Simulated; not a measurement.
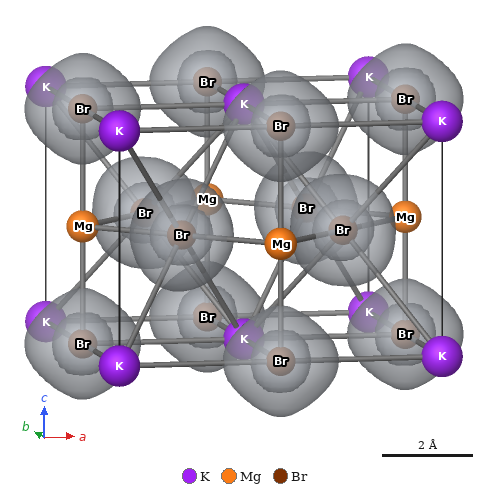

The picture shows: KMgBr3. Isosurface of the ELF at 0.8 (grey), seen slightly off an axis. Only the valence region is drawn (cores and ρ < 0.01 e/Å³ removed). Sticks mark near contacts.

Space group Cmmm; started from the cubic perovskite prototype, which need not be the ambient phase; changed on purpose from its base cell (shear xy strain -3.0%).

The calculation used DFT, r2SCAN, plane waves, PAW.

The calculation's input:

```
crystal:
  lattice:
    - [5.3031670886, -0.0795475063, 0.0]
    - [-0.0795475063, 5.3031670886, 0.0]
    - [0.0, 0.0, 5.3031670886]
  atoms:
    - { symbol: K, position: [0.0, 0.0, 0.0] }
    - { symbol: Mg, position: [0.5, 0.5, 0.5] }
    - { symbol: Br, position: [0.5, 0.5, 0.0] }
    - { symbol: Br, position: [0.5, 0.0, 0.5] }
    - { symbol: Br, position: [0.0, 0.5, 0.5] }
kpoints:
  mp_grid: { grid: [6, 6, 6] }
  band_path:
    path: [[0.0, 0.0, 0.0], [0.0, 0.5, 0.0], [0.5, 0.5, 0.0], [0.5, 0.5, 0.5]]
    npoints: 1
hamiltonian:
  xc: r2scan
scf:
  occupations: { method: fixed }
  n_extra_bands: 5
output:
  forces: true
  stress: true
  eigenvalues: true
  write_density: true
  write_potential: true
  elf: true
  volumetric_format: npy
```

Launched as:

```sh
dft run input.yaml --threads 4 --pin off --max-ram 4608MiB --backend cpu --events-out ev --progress --plain --runs-dir out
```

Below, planes, directions and counts refer to the conventional cell (a = 7.39 Å, b = 7.61 Å, c = 5.30 Å, α = 90.00°, β = 90.00°, γ = 90.00°).

### Describe the localisation domains.

The surface consists of six regions wrapped around Br (the valence shell of each), counted in one cell of 10 atoms. Regions shared between cells count once.

Values along some short contacts:
Mg–Br (2.65 Å): the ELF is about 0.75 at the midpoint (an ionic contact with no shared pair). K–Br (3.69 Å): the ELF is about 0.10 at the midpoint: an ionic contact with no shared pair.

Timing: the r2SCAN single point behind this (5 atoms in its input) needed 6.9 s (wall time) on 4 threads of Arm Neoverse V2, with a peak memory of 0.77 GiB. The host was shared, and the program was a development build.
